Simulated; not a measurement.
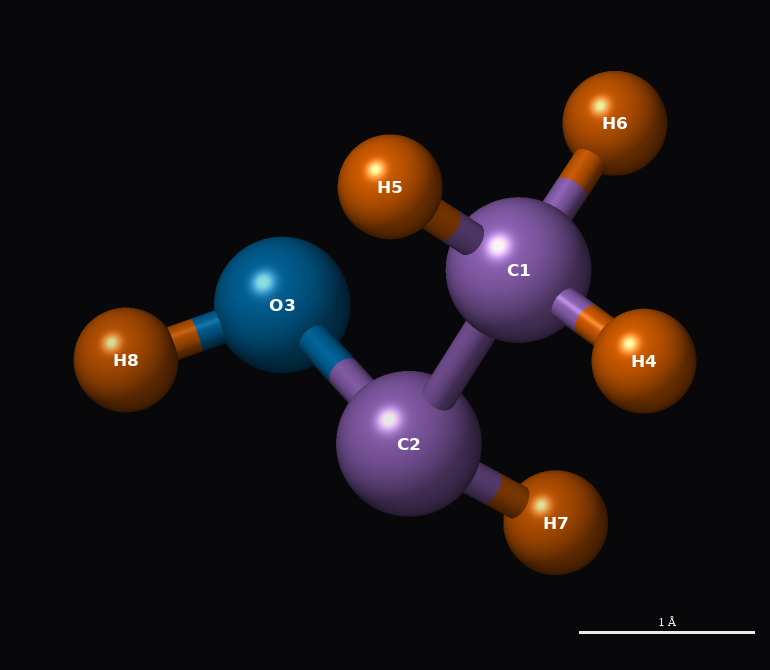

Atoms carry their numbers in the input. State: charge −1, singlet. The computed structure is the end point of a PBE0-D4/def2-TZVPD optimisation. No frequency run is at hand to confirm it as a minimum.

List the bonds and their lengths.

```json
{"bond": "C1–C2", "length (Å)": "1.513", "order": "single"}
{"bond": "C1–H4", "length (Å)": "1.100", "order": "single"}
{"bond": "C1–H5", "length (Å)": "1.100", "order": "single"}
{"bond": "C1–H6", "length (Å)": "1.122", "order": "single"}
{"bond": "C2–O3", "length (Å)": "1.491", "order": "single"}
{"bond": "C2–H7", "length (Å)": "1.107", "order": "single"}
{"bond": "O3–H8", "length (Å)": "0.953", "order": "single"}
```

Timing: the PBE0-D4/def2-TZVPD relaxation behind this (8 atoms in its input) needed 29 s of wall time on 2 threads of Arm Neoverse V2. The host was shared with other jobs. The program was a development build.
